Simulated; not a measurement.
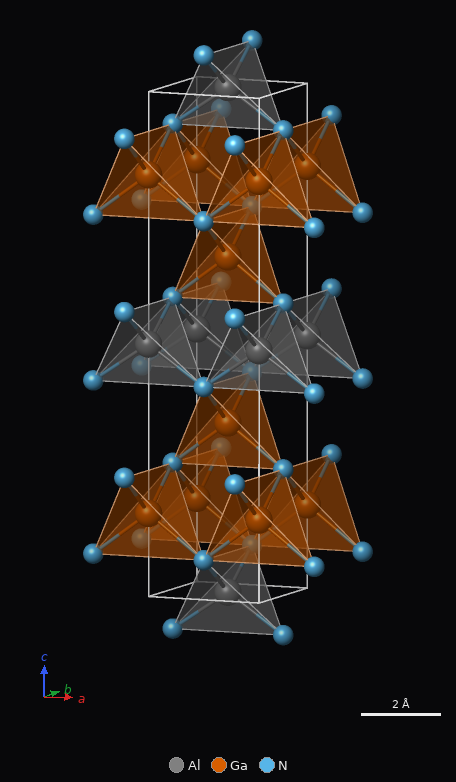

Figure 1. The input geometry (polyhedral view of the cell 2 times as large as that of the calculation, set on its symmetry axes, seen slightly off an axis; polyhedra are completed across the faces of the cell). An atom can appear more than once, as a periodic image.

Geometry relaxation of AlGa₂N₃

- system: AlGa₂N₃ (I-4m2, 6 atoms in the cell)
- method: DFT, PBE, plane waves, PAW

The structure was made by a generator, so it may or may not be a known phase. The run did not end well.

### Input
```yaml
crystal:
  lattice:
    - [-1.5265029142, 1.5265029142, 6.4496771179]
    - [1.5265029142, -1.5265029142, 6.4496771179]
    - [1.5265029142, 1.5265029142, -6.4496771179]
  atoms:
    - { symbol: Al, position: [0.5, 0.5, 0.0] }
    - { symbol: Ga, position: [0.8354856723, 0.8354856723, 0.0] }
    - { symbol: Ga, position: [0.1645143277, 0.1645143277, 0.0] }
    - { symbol: "N", position: [0.4215756741, 0.9215756741, 0.5] }
    - { symbol: "N", position: [0.0784243259, 0.5784243259, 0.5] }
    - { symbol: "N", position: [0.75, 0.25, 0.5] }
basis:
  ecutwfc: 420
kpoints:
  mp_grid: { grid: [12, 11, 13] }
hamiltonian:
  xc: pbe
scf:
  occupations: { method: gaussian, width: 0.02 }
  max_iter: 80
output:
  forces: true
  eigenvalues: true
  stress: true
relax:
  adjacent_minimum: "off"
  f_tol: 0.01
  max_steps: 30
  cell: { stress_tol: 0.1, fix: [volume] }
```

Hardware: 4 threads of Arm Neoverse V2, 24 GiB of memory available, shared host.

Run as:
```bash
dft run input.yaml --threads 4 --pin off --max-ram 8192MiB --backend cpu --events-out ev --progress --plain --runs-dir out
```

### Output
```
Warning: crystal.symmetry: narrowed to the stabiliser of the k-point mesh — unitary ops 8 → 1; excluded 7 operations that carry a point of the 12×11×13 mesh (shift [0, 0, 0]) off the mesh (the run samples exactly the mesh kpoints.mp_grid names, as under crystal.symmetry.detect: false, and its converged state has the mesh's symmetry, not the crystal's; ε∞, the Born charges and the force constants of a linear response (`dielectric:` by the response, `phonons.method: dfpt`) are averaged over those of the crystal's operations that the state keeps within a tolerance, where `mesh_tensors`, `unaveraged_element` or `gamma_mean_max_change_ev_ang2` stands beside them; a row that `dielectric.field_direction` solves alone is averaged likewise, with nothing beside; a Γ-centred mesh of equal divisions is mapped onto itself by every operation and keeps the whole group, as does a half-shifted one under kpoints.further_shifts: images)
The last accepted step is kept in [file] (removed where the run ends without a failure and the disk answers)
basis.fft_grid_basis auto: the FFT boxes are laid along the combinations [[1, 0, 1], [0, 1, 1], [0, 0, 1]] of the cell's own vectors, 3.053, 3.053 and 6.801 Å long. The dense box has 24×24×48 points. Along the cell's own vectors, as sized, it would have 48×48×48, 4.00 times as many. Of the 8 symmetry operations that the crystal satisfies within crystal.symmetry.tolerance (time reversal apart; of a slab, those that keep its plane) the dense box along the cell's own vectors carries 8, and the one as laid loses 6 of those. basis.fft_grid_basis: typed keeps the cell's own vectors: state it where this run's energies or levels are differenced outside the engine with another run's, or held beside a run that keeps those vectors.
Engine: dft, aarch64-unknown-linux-gnu
Pseudopotentials: kind: paw
Pseudopotential: Al, paw, valence charge 3, recommended cutoff 420 eV (normal), Al.paw
Pseudopotential: Ga, paw, valence charge 13, recommended cutoff 420 eV (normal), Ga.paw
Pseudopotential: N, paw, valence charge 5, recommended cutoff 420 eV (normal), N.paw
Functional definition: PBE
  parameter kappa = 0.804
  parameter beta = 0.06672455060314922
  exchange = pbe_x(kappa = kappa, mu = beta*pi^2/3)
  correlation = pbe_c(beta = beta)
Crystal: 6 atoms, lattice volume = 60.116 Å³
Basis set: ecut = 420 eV, 1169 PW (Γ), FFT grids on a1+a3, a2+a3, a3, exchange–correlation on 48×48×96 points (8 copies of the dense FFT grid, shifted against one another)
Bands: 28, of which v1, the nominal top of the filled ones, is band 22 counted from 1 (21 counted from 0)
Symmetry: 1 space group operations
k-points: 859 of 1716 (time reversal used)
Non-local potential: Al, projectors of the file, l = 0: 2, l = 1: 2, l = 2: 1
Non-local potential: Ga, projectors of the file, l = 0: 2, l = 1: 2, l = 2: 3, l = 3: 1
Non-local potential: N, projectors of the file, l = 0: 2, l = 1: 2, l = 2: 1
PAW form: soft (Blöchl's): semilocal exchange-correlation on the pseudo side does not see the compensation charge
PAW one-centre angular grid: Al, 110 points (default); XC on 64 Gauss nodes
PAW one-centre angular grid: Ga, 590 points (default); XC on 64 Gauss nodes
PAW one-centre angular grid: N, 110 points (default); XC on 64 Gauss nodes
Initial density: superposition of atomic densities (neutral atoms: chi_scale 0, normalization atom), corrected by the library's trained network
Initial wavefunctions: pseudopotential atomic-orbital guess
Functional: x = pbe(κ = 0.804, μ = 0.2195149727645171), c = pbe(β = 0.06672455060314922)
SCF iter   1: F=—  HF=-9259.325391 eV  |F-HF|=—  |Δ(HF+E_count)|=         —  Δρ=1.35e-3  dr2=1.71e-3  ethr=1.77e-3  ⟨swp⟩=6.1  Hψ=104477  notcnv=0  defer=8
preconditioner: auto → Resta (q_TF=auto, 2.590 Å⁻¹)  ε∞=4.6  [insulator: Δε(μ)=3.134 eV  Ē_g=16.787 eV  σ=0.020 eV  W_gap=1.00  n_scr=20 (ndim 8)  ℏωp=31.8 eV  f_vac=0.000  D(μ)=0.00/eV (n_scr^D=0)  ε∞_Penn≈4.6]
SCF iter   2: F=—  HF=-9259.325541 eV  |F-HF|=—  |Δ(HF+E_count)|=   1.50e-4  Δρ=7.52e-4  dr2=2.50e-4  ethr=3.89e-6  ⟨swp⟩=2.0  Hψ=51317  notcnv=0  defer=376
SCF iter   3: F=—  HF=-9259.325644 eV  |F-HF|=—  |Δ(HF+E_count)|=   1.03e-4  Δρ=3.27e-4  dr2=7.56e-5  ethr=5.69e-7  ⟨swp⟩=2.0  Hψ=42052  notcnv=0  defer=376
SCF iter   4: F=—  HF=-9259.325689 eV  |F-HF|=—  |Δ(HF+E_count)|=   4.44e-5  Δρ=8.92e-5  dr2=4.23e-6  ethr=1.72e-7  ⟨swp⟩=2.5  Hψ=39542  notcnv=0  defer=376
SCF iter   5: F=—  HF=-9259.325688 eV  |F-HF|=—  |Δ(HF+E_count)|=   6.88e-7  Δρ=4.52e-5  dr2=7.04e-7  ethr=9.60e-9  ⟨swp⟩=2.0  Hψ=41820  notcnv=0  defer=376
SCF iter   6: F=-9259.325689 eV  HF=-9259.325689 eV  |F-HF|=1.68e-8  |Δ(HF+E_count)|=   7.52e-7  Δρ=1.42e-5  dr2=7.12e-8  ethr=2.27e-10  ⟨swp⟩=6.7  Hψ=104445  notcnv=0
SCF 1 converged in 6 iterations: F = -9259.325689 eV  dr2 = 7.12e-8
  greatest PAW one-centre occupation: 0.996 electrons in one spin orbital (limit 2), on the Ga atom at site 1 (counted from 0), in its partial waves of l = 2
relax step   1: F+E_penalty+E_count = -9259.32568882 eV  Δ(F+E_penalty+E_count) = +0.000e0 eV  max|allowed force component| = 2.611e-2 eV/Å  Δτ_max = 0.0000 Å  P = +29.969 GPa  Ω = 60.116 Å³  fix = [volume]  reactions: volume +29.969 GPa  (6 SCF iters, dr2 threshold 1.00e-7 eV, accepted)
Initial density: handed on by an earlier stage of this run
Initial wavefunctions: those handed on with the density
iter 1 solved again at ethr=3.74e-8 eV; its pass at ethr=3.10e-3 eV (dr2=1.65e-5 eV) is discarded
SCF iter   1: F=—  HF=-9259.325738 eV  |F-HF|=—  |Δ(HF+E_count)|=         —  Δρ=2.00e-4  dr2=1.81e-5  ethr=3.74e-8  ⟨swp⟩=2.1  Hψ=114433  notcnv=0
preconditioner: auto → Resta (q_TF=auto, 2.590 Å⁻¹)  ε∞=4.6  [insulator: Δε(μ)=3.131 eV  Ē_g=16.782 eV  σ=0.020 eV  W_gap=1.00  n_scr=20 (ndim 8)  ℏωp=31.8 eV  f_vac=0.000  D(μ)=0.00/eV (n_scr^D=0)  ε∞_Penn≈4.6]
SCF iter   2: F=—  HF=-9259.325756 eV  |F-HF|=—  |Δ(HF+E_count)|=   1.88e-5  Δρ=9.04e-5  dr2=3.02e-6  ethr=3.74e-8  ⟨swp⟩=2.6  Hψ=36738  notcnv=0
SCF iter   3: F=—  HF=-9259.325756 eV  |F-HF|=—  |Δ(HF+E_count)|=   4.56e-7  Δρ=2.95e-5  dr2=4.25e-7  ethr=6.86e-9  ⟨swp⟩=2.9  Hψ=43488  notcnv=0
SCF iter   4: F=-9259.325756 eV  HF=-9259.325756 eV  |F-HF|=7.19e-9  |Δ(HF+E_count)|=   3.98e-9  Δρ=7.62e-6  dr2=4.19e-8  ethr=9.68e-11  ⟨swp⟩=2.9  Hψ=92441  notcnv=0
SCF 2 converged in 4 iterations: F = -9259.325756 eV  dr2 = 4.19e-8
relax step   2: F+E_penalty+E_count = -9259.32575590 eV  Δ(F+E_penalty+E_count) = -6.707e-5 eV  max|allowed force component| = 1.016e-2 eV/Å  Δτ_max = 0.0008 Å  P = +29.964 GPa  Ω = 60.116 Å³  energy of the carried Pulay correction = +6.930e-16 eV  fix = [volume]  reactions: volume +29.964 GPa  (4 SCF iters, dr2 threshold 4.26e-8 eV, accepted)
iter 1 solved again at ethr=3.57e-8 eV; its pass at ethr=3.10e-3 eV (dr2=1.57e-5 eV) is discarded
SCF iter   1: F=—  HF=-9259.325761 eV  |F-HF|=—  |Δ(HF+E_count)|=         —  Δρ=1.77e-4  dr2=1.78e-5  ethr=3.57e-8  ⟨swp⟩=2.1  Hψ=115032  notcnv=0
preconditioner: auto → Resta (q_TF=auto, 2.590 Å⁻¹)  ε∞=4.6  [insulator: Δε(μ)=3.132 eV  Ē_g=16.782 eV  σ=0.020 eV  W_gap=1.00  n_scr=20 (ndim 8)  ℏωp=31.8 eV  f_vac=0.000  D(μ)=0.00/eV (n_scr^D=0)  ε∞_Penn≈4.6]
SCF iter   2: F=—  HF=-9259.325783 eV  |F-HF|=—  |Δ(HF+E_count)|=   2.21e-5  Δρ=8.46e-5  dr2=3.50e-6  ethr=3.57e-8  ⟨swp⟩=2.1  Hψ=29263  notcnv=0
SCF iter   3: F=—  HF=-9259.325781 eV  |F-HF|=—  |Δ(HF+E_count)|=   2.37e-6  Δρ=3.10e-5  dr2=5.38e-7  ethr=7.96e-9  ⟨swp⟩=2.0  Hψ=31423  notcnv=0
SCF iter   4: F=—  HF=-9259.325781 eV  |F-HF|=—  |Δ(HF+E_count)|=   4.53e-8  Δρ=7.90e-6  dr2=3.92e-8  ethr=1.22e-9  ⟨swp⟩=2.2  Hψ=39049  notcnv=0
SCF iter   5: F=-9259.325781 eV  HF=-9259.325781 eV  |F-HF|=5.45e-9  |Δ(HF+E_count)|=   5.15e-9  Δρ=2.63e-6  dr2=3.24e-9  ethr=1.47e-11  ⟨swp⟩=4.1  Hψ=84256  notcnv=0
SCF 3 converged in 5 iterations: F = -9259.325781 eV  dr2 = 3.24e-9
relax step   3: F+E_penalty+E_count = -9259.32578068 eV  Δ(F+E_penalty+E_count) = -2.478e-5 eV  max|allowed force component| = 4.464e-4 eV/Å  Δτ_max = 0.0007 Å  P = +29.958 GPa  Ω = 60.116 Å³  energy of the carried Pulay correction = +2.079e-16 eV  fix = [volume]  reactions: volume +29.958 GPa  (5 SCF iters, dr2 threshold 6.45e-9 eV, accepted)
```

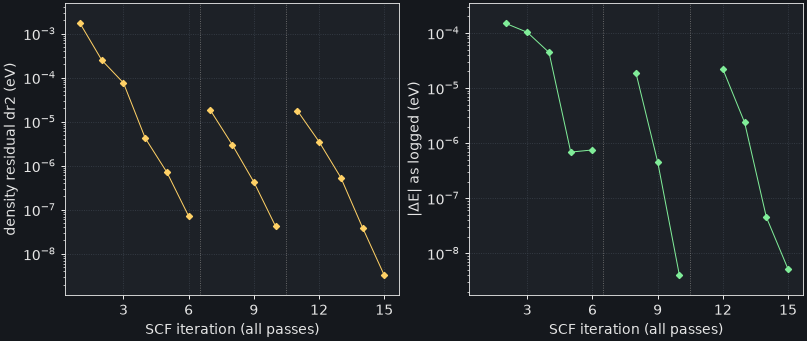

Figure 2. Convergence of the self-consistent field: density residual dr2 and size of the energy change against the SCF iteration. The dotted lines part the SCF passes of the relaxation: geometry steps, rejected trials and re-solves on a re-selected basis. The passes take 6, 4 and 5 iterations.

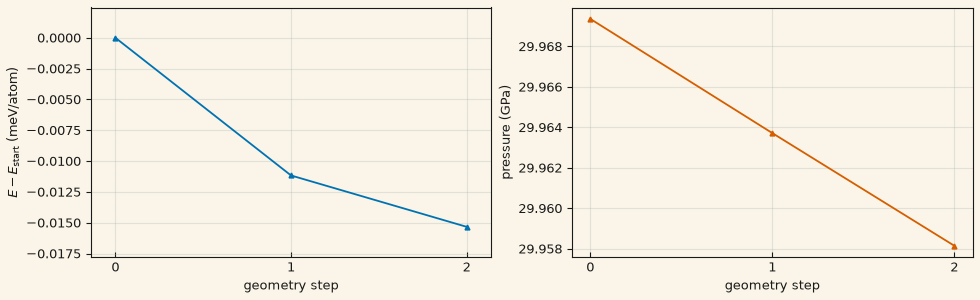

Figure 3. Progress of the relaxation, step by step (the first geometry is step 0 here and step 1 in the log). The run was cut off at its time limit before the relaxation converged, so the last structure is only a point on the way. No atom moves by more than 0.005 Å relative to the cell. The space group stays I-4m2 (No. 119). After 2 geometry steps the energy has fallen by next to nothing (0.0 meV per atom). The largest force component goes from 0.026 to 0.00045 eV/Å. Pressure: 29.97 GPa at the start and 29.96 GPa at the end.

```
Initial wavefunctions: pseudopotential atomic-orbital guess (no wavefunctions were taken with the density)
```

### Trajectory as extended XYZ (Å, eV, eV/Å), 3 frames, from step=1 to step=3
```
6
Lattice="-1.5265 1.5265 6.4497 1.5265 -1.5265 6.4497 1.5265 1.5265 -6.4497" Properties=species:S:1:pos:R:3:forces:R:3 step=1 energy=-9259.32569 pressure_GPa=29.97
Al    0.0000    0.0000    6.4497    0.0000   0.0000   0.0000
Ga    0.0000    0.0000   10.7772    0.0000   0.0000   0.0261
Ga    0.0000    0.0000    2.1221    0.0000   0.0000  -0.0261
N     1.5265    0.0000    5.4381    0.0000   0.0000   0.0181
N     1.5265    0.0000    1.0116    0.0000   0.0000  -0.0181
N     0.0000    1.5265    3.2248    0.0000   0.0000   0.0000
6
Lattice="-1.5268 1.5268 6.4469 1.5268 -1.5268 6.4469 1.5268 1.5268 -6.4469" Properties=species:S:1:pos:R:3:forces:R:3 step=2 energy=-9259.32576 pressure_GPa=29.96
Al    0.0000    0.0000    6.4469    0.0000   0.0000   0.0000
Ga    0.0000    0.0000   10.7734    0.0000   0.0000   0.0094
Ga    0.0000    0.0000    2.1204    0.0000   0.0000  -0.0093
N     1.5268    0.0000    5.4364    0.0000   0.0000   0.0102
N     1.5268    0.0000    1.0105    0.0000   0.0000  -0.0102
N     0.0000    1.5268    3.2235    0.0000   0.0000   0.0000
6
Lattice="-1.5273 1.5273 6.4429 1.5273 -1.5273 6.4429 1.5273 1.5273 -6.4429" Properties=species:S:1:pos:R:3:forces:R:3 step=3 energy=-9259.32578 pressure_GPa=29.96
Al    0.0000    0.0000    6.4429    0.0000   0.0000   0.0000
Ga    0.0000    0.0000   10.7672    0.0000   0.0000   0.0001
Ga    0.0000    0.0000    2.1185    0.0000   0.0000  -0.0001
N     1.5273    0.0000    5.4337    0.0000   0.0000  -0.0004
N     1.5273    0.0000    1.0092    0.0000   0.0000   0.0004
N     0.0000    1.5273    3.2214    0.0000   0.0000   0.0000
```

### Outcome

- outcome: stopped at the time limit
- space group (tolerance 0.01 Å): I-4m2 (119)
- final cell: a = 6.795 Å, b = 6.795 Å, c = 6.795 Å, α = 154.02°, β = 154.02°, γ = 37.07°
- wall time: 1.7 min (CPU time 6.7 min)
- peak memory: 1.3 GiB

This input holds a deliberate fault: a mesh that breaks the symmetry (`kpoints.mp_grid.grid`). The mesh lacks the symmetry of the lattice, so spurious forces and shear stress can appear. The run was cut off by its time limit, so the output is incomplete. Warnings of the run: the k-point mesh lowers the symmetry that the run can use.
